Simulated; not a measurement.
**TaBe: candidate structures**

Aim: relax 2 candidate structures of TaBe by the same steps and rank them by energy.

Computed with an electronic-structure code (DFT PBE, scalar-relativistic, plane waves, PAW, unless a step's input says otherwise).

1 further run of the same task is left out (it didn't finish).

## (1) The system as given

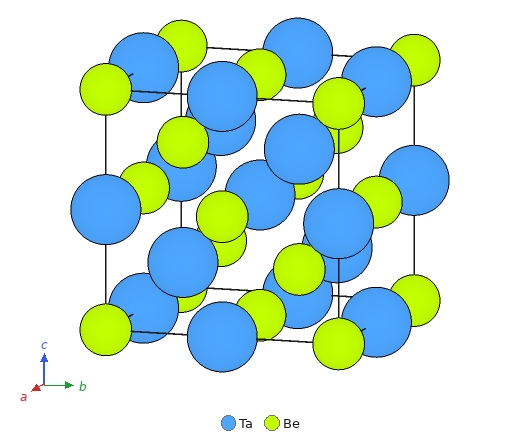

Start, viewed slightly off an axis; tantalum blue, beryllium green. Atoms on the faces are drawn again on the opposite ones. The cell drawn here is the conventional one.

Coordinates:

```
Ta Be
1.0
     0.00000    2.96552    2.96552
     2.96552    0.00000    2.96552
     2.96552    2.96552    0.00000
Ta Be
2 2
Direct
  0.50000 0.50000 0.50000
  0.75000 0.75000 0.75000
  0.00000 0.00000 0.00000
  0.25000 0.25000 0.25000
```

This is candidate A: NaTl (B32) type (Fd-3m, No. 227).

## (2) Quick check of gap, pressure and forces (candidate A)

Contents of input.yaml:

```yaml
crystal:
  lattice:
    - [0.0, 2.965519371, 2.965519371]
    - [2.965519371, 0.0, 2.965519371]
    - [2.965519371, 2.965519371, 0.0]
  atoms:
    - { symbol: Ta, position: [0.5, 0.5, 0.5] }
    - { symbol: Ta, position: [0.75, 0.75, 0.75] }
    - { symbol: Be, position: [0.0, 0.0, 0.0] }
    - { symbol: Be, position: [0.25, 0.25, 0.25] }
basis:
  ecutwfc: 420
kpoints:
  mp_grid: { grid: [6, 6, 6] }
hamiltonian:
  xc: pbe
scf:
  occupations: { method: gaussian, width: 0.1 }
  lower_state_search: "off"
output:
  forces: true
  stress: true
  eigenvalues: true
```

Command:

```
$ dft run input.yaml --threads 1 --pin off --max-ram 2560MiB --backend cpu --events-out ev --progress --plain --runs-dir out
```

Standard output (excerpt; [...] marks lines left out):

```text
Warning: RAYON_NUM_THREADS=1 ignored (pool sized by the plan → 1); use --threads N
[...]
Pseudopotentials: kind: paw
Pseudopotential: Ta, paw, valence charge 13, recommended cutoff 420 eV (normal), Ta.paw
Pseudopotential: Be, paw, valence charge 2, recommended cutoff 420 eV (normal), Be.paw
Functional definition: PBE
[...]
Crystal: 4 atoms, lattice volume = 52.159 Å³
Basis set: ecut = 420 eV, 965 PW (Γ), exchange–correlation on 60×60×60 points (8 copies of the dense FFT grid, shifted against one another)
Bands: 19, of which v1, the nominal top of the filled ones, is band 15 counted from 1 (14 counted from 0)
Symmetry: 48 space group operations
Space group: Fd-3m (ITA 227), of the structure as read, at distance tolerance 3.7e-5 Å
[...]
Entropy (-TS):   -0.010256 eV (-2.564 meV/atom)
Fermi energy:    15.211332 eV
[...]
--- Forces (eV/Å), atoms counted from 1 ---
  atom   1  Ta    -0.00000000     0.00000000     0.00000000
  atom   2  Ta     0.00000000     0.00000000     0.00000000
  atom   3  Be    -0.00000000     0.00000000    -0.00000000
  atom   4  Be     0.00000000     0.00000000    -0.00000000
[...]
--- Stress (GPa, compression-positive) ---
       16.772181       0.000000      -0.000000
       -0.000000      16.772181       0.000000
       -0.000000       0.000000      16.772181
  P = ⅓ Tr σ = 16.7722 GPa (167.722 kbar)
--- Band table (eV; the first three rows and the last of 16) ---
  k-point 0: bands = ["-51.7833", "-51.4169", "-18.8044", "-18.8044", "-18.8044", "-17.8027", "-17.8027", "-17.8027", "6.3924", "13.1677", "13.1677", "13.1677", "13.2013", "13.2013", "14.9083", "14.9083", "14.9083", "20.4387", "20.4387"]
[...]
```

It took 1 s on 1 thread of Arm Neoverse V2, shared host; peak memory 0.29 GiB.

The probe gives pressure 16.8 GPa, largest force 0.00 eV/Å, gap on this mesh none (metal). Stress or forces are large, so a loose relaxation on a coarse mesh comes first.

## (3) Coarse relaxation (candidate A)

Changes to input.yaml since step 2:

```diff
@@ -23 +23,6 @@
   eigenvalues: true
+relax:
+  adjacent_minimum: "off"
+  f_tol: 0.04
+  max_steps: 70
+  cell: { stress_tol: 0.4 }
```

Command:

```
$ dft run input.yaml --threads 1 --pin off --max-ram 2560MiB --backend cpu --events-out ev --progress --plain --runs-dir out
```

Standard output:

```text
Warning: RAYON_NUM_THREADS=1 ignored (pool sized by the plan → 1); use --threads N
Engine: dft, aarch64-unknown-linux-gnu
[... 4 set-up lines as earlier in the session ...]
  parameter kappa = 0.804
  parameter beta = 0.06672455060314922
  exchange = pbe_x(kappa = kappa, mu = beta*pi^2/3)
  correlation = pbe_c(beta = beta)
Crystal: 4 atoms, lattice volume = 52.159 Å³
Basis set: ecut = 420 eV, 965 PW (Γ), exchange–correlation on 60×60×60 points (8 copies of the dense FFT grid, shifted against one another)
Bands: 19, of which v1, the nominal top of the filled ones, is band 15 counted from 1 (14 counted from 0)
[... 2 set-up lines as earlier in the session ...]
k-points: 16 of 216
Non-local potential: Ta, projectors of the file, l = 0: 3, l = 1: 2, l = 2: 2, l = 3: 1
Non-local potential: Be, projectors of the file, l = 0: 2, l = 1: 2, l = 2: 1
PAW form: soft (Blöchl's): semilocal exchange-correlation on the pseudo side does not see the compensation charge
PAW one-centre angular grid: Ta, 590 points (default); XC on 64 Gauss nodes
PAW one-centre angular grid: Be, 110 points (default); XC on 64 Gauss nodes
Initial density: superposition of atomic densities (neutral atoms: chi_scale 0, normalization atom), corrected by the library's trained network
Initial wavefunctions: pseudopotential atomic-orbital guess
Functional: x = pbe(κ = 0.804, μ = 0.2195149727645171), c = pbe(β = 0.06672455060314922)
SCF iter   1: F=—  HF=-20047.451463 eV  |F-HF|=—  |Δ(HF+E_count)|=         —  Δρ=8.38e-3  dr2=6.30e-2  ethr=1.77e-3  ⟨swp⟩=5.4  Hψ=1525  notcnv=0
preconditioner: auto → Kerker (q_TF=auto, 2.488 Å⁻¹)  [metal: Δε(μ)=0.105 eV  Ē_g=5.078 eV  σ=0.100 eV  W_gap=0.46  n_scr=14 (ndim 8)  ℏωp=19.2 eV  f_vac=0.000  D(μ)=1.88/eV (n_scr^D=14)]
SCF iter   2: F=—  HF=-20047.439724 eV  |F-HF|=—  |Δ(HF+E_count)|=   1.17e-2  Δρ=4.61e-3  dr2=1.91e-2  ethr=2.10e-4  ⟨swp⟩=1.0  Hψ=432  notcnv=0
SCF iter   3: F=—  HF=-20047.434950 eV  |F-HF|=—  |Δ(HF+E_count)|=   4.77e-3  Δρ=2.80e-4  dr2=1.81e-5  ethr=6.36e-5  ⟨swp⟩=2.0  Hψ=418  notcnv=0
SCF iter   4: F=—  HF=-20047.434955 eV  |F-HF|=—  |Δ(HF+E_count)|=   5.35e-6  Δρ=6.66e-5  dr2=2.33e-6  ethr=6.03e-8  ⟨swp⟩=2.0  Hψ=521  notcnv=0
iter 5 did not close the SCF: its close was put off for the readings that it lacked (scf_convergence_deferred on its scf_iter line)
SCF iter   5: F=-20047.434955 eV  HF=-20047.434955 eV  |F-HF|=1.79e-8  |Δ(HF+E_count)|=   1.13e-7  Δρ=9.51e-6  dr2=4.39e-8  ethr=7.76e-9  ⟨swp⟩=2.0  Hψ=419  notcnv=0
SCF iter   6: F=-20047.434955 eV  HF=-20047.434955 eV  |F-HF|=1.20e-10  |Δ(HF+E_count)|=  5.24e-10  Δρ=1.12e-6  dr2=4.80e-10  ethr=1.46e-10  ⟨swp⟩=2.6  Hψ=1166  notcnv=0
SCF 1 converged in 6 iterations: F = -20047.434955 eV  dr2 = 4.80e-10
relax step   1: F+E_penalty+E_count = -20047.43495498 eV  Δ(F+E_penalty+E_count) = +0.000e0 eV  max|allowed force component| = 1.966e-17 eV/Å  Δτ_max = 0.0000 Å  P = +16.772 GPa  Ω = 52.159 Å³  (6 SCF iters, dr2 threshold 1.00e-7 eV, accepted)
Crystal: 4 atoms, lattice volume = 60.166 Å³
Basis set: ecut = 420 eV, 1243 PW (Γ), exchange–correlation on 60×60×60 points (8 copies of the dense FFT grid, shifted against one another)
Initial density: handed on by an earlier stage of this run
Initial wavefunctions: those handed on with the density
iter 1 solved again at ethr=4.39e-5 eV; its pass at ethr=3.10e-3 eV (dr2=1.32e-2 eV) is discarded
SCF iter   1: F=—  HF=-20047.649749 eV  |F-HF|=—  |Δ(HF+E_count)|=         —  Δρ=4.28e-3  dr2=1.32e-2  ethr=4.39e-5  ⟨swp⟩=1.1  Hψ=2131  notcnv=0
preconditioner: auto → Kerker (q_TF=auto, 2.430 Å⁻¹)  [metal: Δε(μ)=0.101 eV  Ē_g=4.466 eV  σ=0.100 eV  W_gap=0.46  n_scr=14 (ndim 8)  ℏωp=17.9 eV  f_vac=0.000  D(μ)=3.56/eV (n_scr^D=26)]
SCF iter   2: F=—  HF=-20047.648067 eV  |F-HF|=—  |Δ(HF+E_count)|=   1.68e-3  Δρ=2.45e-3  dr2=3.91e-3  ethr=4.39e-5  ⟨swp⟩=1.2  Hψ=315  notcnv=0
SCF iter   3: F=—  HF=-20047.647557 eV  |F-HF|=—  |Δ(HF+E_count)|=   5.10e-4  Δρ=4.18e-4  dr2=1.14e-4  ethr=1.30e-5  ⟨swp⟩=2.0  Hψ=407  notcnv=0
SCF iter   4: F=—  HF=-20047.647535 eV  |F-HF|=—  |Δ(HF+E_count)|=   2.18e-5  Δρ=7.38e-5  dr2=2.62e-6  ethr=3.81e-7  ⟨swp⟩=2.0  Hψ=394  notcnv=0
iter 5 did not close the SCF: its close was put off for the readings that it lacked (scf_convergence_deferred on its scf_iter line)
SCF iter   5: F=-20047.647534 eV  HF=-20047.647534 eV  |F-HF|=1.27e-8  |Δ(HF+E_count)|=   6.50e-7  Δρ=1.35e-5  dr2=8.29e-8  ethr=8.74e-9  ⟨swp⟩=1.8  Hψ=398  notcnv=0
SCF iter   6: F=-20047.647534 eV  HF=-20047.647534 eV  |F-HF|=1.93e-9  |Δ(HF+E_count)|=  5.89e-10  Δρ=1.71e-6  dr2=2.79e-9  ethr=2.76e-10  ⟨swp⟩=2.0  Hψ=913  notcnv=0
SCF 2 converged in 6 iterations: F = -20047.647534 eV  dr2 = 2.79e-9
relax step   2: F+E_penalty+E_count = -20047.64753419 eV  Δ(F+E_penalty+E_count) = -2.126e-1 eV  max|allowed force component| = 1.039e-16 eV/Å  Δτ_max = 0.0000 Å  P = -5.623 GPa  Ω = 60.166 Å³  energy of the carried Pulay correction = -2.507e-3 eV  (6 SCF iters, dr2 threshold 4.00e-7 eV, accepted)
Crystal: 4 atoms, lattice volume = 57.933 Å³
Basis set: ecut = 420 eV, 1139 PW (Γ), exchange–correlation on 60×60×60 points (8 copies of the dense FFT grid, shifted against one another)
iter 1 solved again at ethr=2.85e-6 eV; its pass at ethr=3.10e-3 eV (dr2=8.55e-4 eV) is discarded
SCF iter   1: F=—  HF=-20047.694395 eV  |F-HF|=—  |Δ(HF+E_count)|=         —  Δρ=1.12e-3  dr2=8.46e-4  ethr=2.85e-6  ⟨swp⟩=1.9  Hψ=1913  notcnv=0
preconditioner: auto → Kerker (q_TF=auto, 2.445 Å⁻¹)  [metal: Δε(μ)=0.127 eV  Ē_g=4.624 eV  σ=0.100 eV  W_gap=0.47  n_scr=14 (ndim 8)  ℏωp=18.3 eV  f_vac=0.000  D(μ)=2.73/eV (n_scr^D=26)]
SCF iter   2: F=—  HF=-20047.694248 eV  |F-HF|=—  |Δ(HF+E_count)|=   1.47e-4  Δρ=6.42e-4  dr2=2.59e-4  ethr=2.82e-6  ⟨swp⟩=1.1  Hψ=307  notcnv=0
SCF iter   3: F=—  HF=-20047.694218 eV  |F-HF|=—  |Δ(HF+E_count)|=   3.05e-5  Δρ=9.51e-5  dr2=5.07e-6  ethr=8.64e-7  ⟨swp⟩=2.0  Hψ=415  notcnv=0
iter 4 did not close the SCF: its close was put off for the readings that it lacked (scf_convergence_deferred on its scf_iter line)
SCF iter   4: F=-20047.694216 eV  HF=-20047.694216 eV  |F-HF|=1.78e-8  |Δ(HF+E_count)|=   1.46e-6  Δρ=1.43e-5  dr2=8.96e-8  ethr=1.69e-8  ⟨swp⟩=1.6  Hψ=380  notcnv=0
iter 5 did not close the SCF: its close was put off for the readings that it lacked (scf_convergence_deferred on its scf_iter line)
SCF iter   5: F=-20047.694216 eV  HF=-20047.694216 eV  |F-HF|=1.25e-9  |Δ(HF+E_count)|=   9.97e-9  Δρ=2.63e-6  dr2=3.79e-9  ethr=2.99e-10  ⟨swp⟩=1.9  Hψ=400  notcnv=0
SCF iter   6: F=-20047.694216 eV  HF=-20047.694216 eV  |F-HF|=0.00e0  |Δ(HF+E_count)|=  1.96e-10  Δρ=2.64e-7  dr2=3.20e-11  ethr=1.26e-11  ⟨swp⟩=1.5  Hψ=783  notcnv=0
SCF 3 converged in 6 iterations: F = -20047.694216 eV  dr2 = 3.20e-11
relax step   3: F+E_penalty+E_count = -20047.69421629 eV  Δ(F+E_penalty+E_count) = -4.668e-2 eV  max|allowed force component| = 7.729e-17 eV/Å  Δτ_max = 0.0000 Å  P = -0.831 GPa  Ω = 57.933 Å³  energy of the carried Pulay correction = -1.845e-3 eV  (6 SCF iters, dr2 threshold 4.00e-7 eV, accepted)
Crystal: 4 atoms, lattice volume = 57.563 Å³
iter 1 solved again at ethr=9.15e-8 eV; its pass at ethr=3.10e-3 eV (dr2=2.75e-5 eV) is discarded
SCF iter   1: F=—  HF=-20047.695229 eV  |F-HF|=—  |Δ(HF+E_count)|=         —  Δρ=1.91e-4  dr2=2.41e-5  ethr=9.15e-8  ⟨swp⟩=3.1  Hψ=1988  notcnv=0
preconditioner: auto → Kerker (q_TF=auto, 2.447 Å⁻¹)  [metal: Δε(μ)=0.133 eV  Ē_g=4.649 eV  σ=0.100 eV  W_gap=0.48  n_scr=14 (ndim 8)  ℏωp=18.3 eV  f_vac=0.000  D(μ)=2.67/eV (n_scr^D=14)]
SCF iter   2: F=—  HF=-20047.695232 eV  |F-HF|=—  |Δ(HF+E_count)|=   3.01e-6  Δρ=1.09e-4  dr2=7.28e-6  ethr=8.04e-8  ⟨swp⟩=1.2  Hψ=316  notcnv=0
iter 3 did not close the SCF: its close was put off for the readings that it lacked (scf_convergence_deferred on its scf_iter line)
SCF iter   3: F=-20047.695231 eV  HF=-20047.695231 eV  |F-HF|=5.90e-8  |Δ(HF+E_count)|=   1.05e-6  Δρ=1.70e-5  dr2=1.69e-7  ethr=2.43e-8  ⟨swp⟩=2.0  Hψ=413  notcnv=0
iter 4 did not close the SCF: its close was put off for the readings that it lacked (scf_convergence_deferred on its scf_iter line)
SCF iter   4: F=-20047.695231 eV  HF=-20047.695231 eV  |F-HF|=1.04e-9  |Δ(HF+E_count)|=   4.59e-8  Δρ=2.94e-6  dr2=3.93e-9  ethr=5.62e-10  ⟨swp⟩=1.7  Hψ=384  notcnv=0
iter 5 did not close the SCF: its close was put off for the readings that it lacked (scf_convergence_deferred on its scf_iter line)
SCF iter   5: F=-20047.695231 eV  HF=-20047.695231 eV  |F-HF|=2.91e-11  |Δ(HF+E_count)|=  8.11e-10  Δρ=5.15e-7  dr2=1.24e-10  ethr=1.31e-11  ⟨swp⟩=1.8  Hψ=378  notcnv=0
SCF iter   6: F=-20047.695231 eV  HF=-20047.695231 eV  |F-HF|=3.64e-12  |Δ(HF+E_count)|=    0.00e0  Δρ=5.83e-8  dr2=2.60e-12  ethr=1.00e-12  ⟨swp⟩=1.0  Hψ=672  notcnv=0
SCF 4 converged in 6 iterations: F = -20047.695231 eV  dr2 = 2.60e-12
relax step   4: F+E_penalty+E_count = -20047.69523137 eV  Δ(F+E_penalty+E_count) = -1.015e-3 eV  max|allowed force component| = 1.159e-16 eV/Å  Δτ_max = 0.0000 Å  P = +0.056 GPa  Ω = 57.563 Å³  energy of the carried Pulay correction = -1.732e-3 eV  (6 SCF iters, dr2 threshold 4.00e-7 eV, accepted)
Initial wavefunctions: pseudopotential atomic-orbital guess (no wavefunctions were taken with the density)
iter 1 solved again at ethr=9.05e-8 eV; its pass at ethr=3.10e-3 eV (dr2=2.71e-5 eV) is discarded
SCF iter   1: F=—  HF=-20047.697486 eV  |F-HF|=—  |Δ(HF+E_count)|=         —  Δρ=4.85e-4  dr2=5.06e-6  ethr=9.05e-8  ⟨swp⟩=3.0  Hψ=2319  notcnv=0
preconditioner: auto → Kerker (q_TF=auto, 2.447 Å⁻¹)  [metal: Δε(μ)=0.133 eV  Ē_g=4.648 eV  σ=0.100 eV  W_gap=0.48  n_scr=14 (ndim 8)  ℏωp=18.3 eV  f_vac=0.000  D(μ)=2.68/eV (n_scr^D=26)]
SCF iter   2: F=—  HF=-20047.697658 eV  |F-HF|=—  |Δ(HF+E_count)|=   1.72e-4  Δρ=2.47e-4  dr2=1.35e-6  ethr=1.69e-8  ⟨swp⟩=1.0  Hψ=304  notcnv=0
SCF iter   3: F=—  HF=-20047.697715 eV  |F-HF|=—  |Δ(HF+E_count)|=   5.68e-5  Δρ=3.14e-6  dr2=7.55e-10  ethr=4.49e-9  ⟨swp⟩=2.0  Hψ=549  notcnv=0
iter 4 did not close the SCF: its close was put off for the readings that it lacked (scf_convergence_deferred on its scf_iter line)
SCF iter   4: F=-20047.697715 eV  HF=-20047.697715 eV  |F-HF|=6.55e-11  |Δ(HF+E_count)|=   4.21e-9  Δρ=5.15e-7  dr2=5.35e-11  ethr=2.52e-12  ⟨swp⟩=2.0  Hψ=429  notcnv=0
iter 5 did not close the SCF: its close was put off for the readings that it lacked (scf_convergence_deferred on its scf_iter line)
SCF iter   5: F=-20047.697715 eV  HF=-20047.697715 eV  |F-HF|=7.28e-12  |Δ(HF+E_count)|=  7.28e-11  Δρ=1.04e-7  dr2=4.45e-12  ethr=1.00e-12  ⟨swp⟩=1.0  Hψ=304  notcnv=0
SCF iter   6: F=-20047.697715 eV  HF=-20047.697715 eV  |F-HF|=3.64e-12  |Δ(HF+E_count)|=  7.28e-12  Δρ=1.44e-8  dr2=1.03e-13  ethr=1.00e-12  ⟨swp⟩=1.3  Hψ=686  notcnv=0
SCF 5 converged in 6 iterations: F = -20047.697715 eV  dr2 = 1.03e-13
relax step   5: F+E_penalty+E_count = -20047.69771531 eV  Δ(F+E_penalty+E_count) = -2.484e-3 eV  max|allowed force component| = 1.042e-16 eV/Å  Δτ_max = 0.0000 Å  P = +0.098 GPa  Ω = 57.563 Å³  stress off target by 9.83e-2 GPa  SCF on the basis re-selected at this cell (its energy is not comparable with the rows above)  (6 SCF iters)
basis re-selected at this cell: Δ(F+E_penalty+E_count) = -2.484e-3 eV, ΔP = +0.043 GPa vs the last step (what re-selecting the basis moved, of the pressure what is left beyond the Pulay correction that the steps carried, after the strain that the cell walked since its last selection, with what the two solves' SCF thresholds leave and, on support functions, any second-order correction that the steps lacked; it is no measure of the basis error at this ecutwfc). This SCF's stress stands 9.83e-2 GPa from its target on what of the cell is left free (relax.cell.stress_tol is 4.00e-1 GPa) and its largest allowed force component is 1.04e-16 eV/Å (relax.f_tol is 4.00e-2 eV/Å): within both
SCF converged after 6 iterations
Free energy (F): -20047.697715 eV
Harris-Foulkes:  -20047.697715 eV  (|F-HF|=3.64e-12)
Internal energy: -20047.684324 eV  (E = F + TS)
E sigma→0 (E₀):  -20047.691020 eV
Entropy (-TS):   -0.013391 eV (-3.348 meV/atom)
Fermi energy:    13.550561 eV
--- Per-component energies (eV) ---
  E_band       = -300.774116
  E_kinetic    = 770.011955
  E_local      = -1666.801148  (includes V_loc(G=0)·N_el)
  E_nonlocal   = 41.227186
  E_hartree    = 615.378354
  E_xc         = -474.090911
  E_vxc        = -446.696856  (∫ρ·V_xc dr)
  E_paw        = -16912.895753  (= ΣΔE_a)
  E_vpaw       = -229.272260  (= ΣTr[D̂ρ^β])
  E_aug_tail   = 0.000296  (compensation charges beyond the density's cutoff)
  E_ewald      = -2420.514303
  E_smearing   = -0.013391  (= −TS)
  E_closure    = 0.000000  (closes the sum)
  Σ components = -20047.697715   (vs F -20047.697715, Δ=0.00e0)
--- Forces (eV/Å), atoms counted from 1 ---
  atom   1  Ta     0.00000000     0.00000000     0.00000000
  atom   2  Ta    -0.00000000    -0.00000000    -0.00000000
  atom   3  Be     0.00000000     0.00000000     0.00000000
  atom   4  Be    -0.00000000    -0.00000000    -0.00000000
  max |Σ_I F_I| component: 1.79e-17 eV/Å
--- Stress (GPa, compression-positive) ---
        0.098293       0.000000       0.000000
        0.000000       0.098293       0.000000
        0.000000       0.000000       0.098293
  P = ⅓ Tr σ = 0.0983 GPa (0.983 kbar)
--- Band table (eV; the first three rows and the last of 16) ---
  k-point 0: bands = ["-53.5677", "-53.3177", "-20.4515", "-20.4515", "-20.4515", "-19.6815", "-19.6815", "-19.6815", "5.1727", "11.7682", "11.7682", "11.7682", "11.9086", "11.9086", "13.2897", "13.2897", "13.2897", "18.4120", "18.4120"]
  k-point 1: bands = ["-53.5555", "-53.3303", "-20.4758", "-20.4758", "-20.4512", "-19.6864", "-19.6560", "-19.6560", "5.5760", "11.0541", "11.0541", "11.5065", "12.4578", "12.8813", "12.8813", "13.3056", "13.3056", "18.5567", "18.7112"]
  k-point 2: bands = ["-53.5259", "-53.3606", "-20.5202", "-20.5202", "-20.4523", "-19.6942", "-19.6092", "-19.6092", "6.6652", "9.9669", "10.7011", "10.7011", "12.4475", "12.7471", "12.7471", "14.5582", "14.5582", "17.1337", "18.2608"]
  k-point 15: bands = ["-53.4437", "-53.4437", "-20.6341", "-20.6341", "-20.0763", "-20.0763", "-19.4945", "-19.4945", "8.8174", "8.8174", "10.5878", "10.5878", "12.3250", "12.3250", "13.8012", "13.8012", "15.4143", "15.4143", "17.0891"]
--- Relaxed structure (4 steps of the walk, 4 accepted, 1 SCFs on fresh bases) ---
  F+E_penalty+E_count = -20047.69771531 eV   max|allowed force component| = 1.042e-16 eV/Å   (the final SCF, on the basis selected at the relaxed cell)
  cell:  # Å, volume = 57.5628 Å³
    - [2.0381488131582354e-34, 3.064577567582787, 3.064577567582787]
    - [3.064577567582787, 2.929838918914965e-34, 3.064577567582787]
    - [3.064577567582787, 3.064577567582787, 2.025410383075997e-33]
  atoms:
    - { symbol: Ta, position: [0.5, 0.5, 0.5] }
    - { symbol: Ta, position: [0.7500000000000001, 0.7500000000000001, 0.7500000000000001] }
    - { symbol: Be, position: [1.2261581880402437e-35, -3.7892516142126492e-34, -1.4967586157456799e-35] }
    - { symbol: Be, position: [0.25, 0.25, 0.25] }
```

Wall time 5.4 s (1 thread of Arm Neoverse V2, shared host); peak memory 0.31 GiB.

Step by step:

| step | energy from step 1 (eV/cell) | largest force component (eV/Å) | pressure (GPa) | volume (Å³) |
| --- | --- | --- | --- | --- |
| 1 | 0.0000 | 0.0000 | 16.77 | 52.16 |
| 2 | -0.2126 | 0.0000 | -5.62 | 60.17 |
| 3 | -0.2593 | 0.0000 | -0.83 | 57.93 |
| 4 | -0.2603 | 0.0000 | 0.06 | 57.56 |
| 5 | -0.2628 | 0.0000 | 0.10 | 57.56 |

Step 1 is the start. Step 5 repeats the geometry before it on a plane-wave basis chosen anew for that cell, so its energy need not be comparable with the rows above.

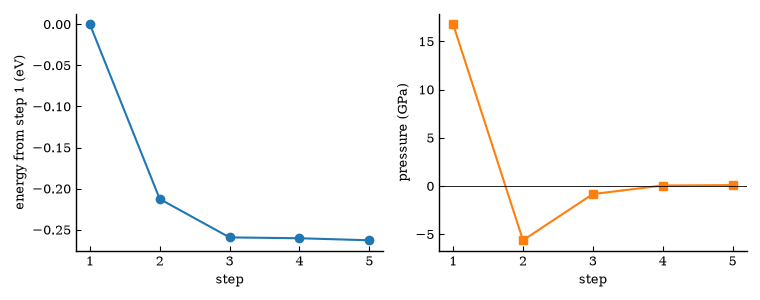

Energy and pressure along the relaxation.

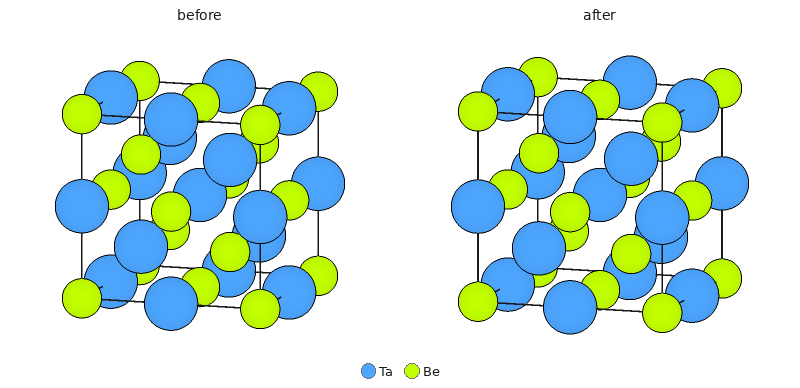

Before and after, at one scale.

Lengths and angles in the start's conventional setting:

|  | before | after | change |
| --- | --- | --- | --- |
| a (Å) | 5.931 | 6.129 | +3.3 % |
| b (Å) | 5.931 | 6.129 | +3.3 % |
| c (Å) | 5.931 | 6.129 | +3.3 % |
| volume (Å³/atom) | 13.04 | 14.39 | +10.4 % |
| shortest distance (Å) | 2.568 | 2.654 | +3.3 % |
| space group (0.01 Å) | Fd-3m | Fd-3m | same |

Forces and stress were held to the start's 48 operations: a distortion of lower symmetry was not tested.

[end of part 1 of 4]
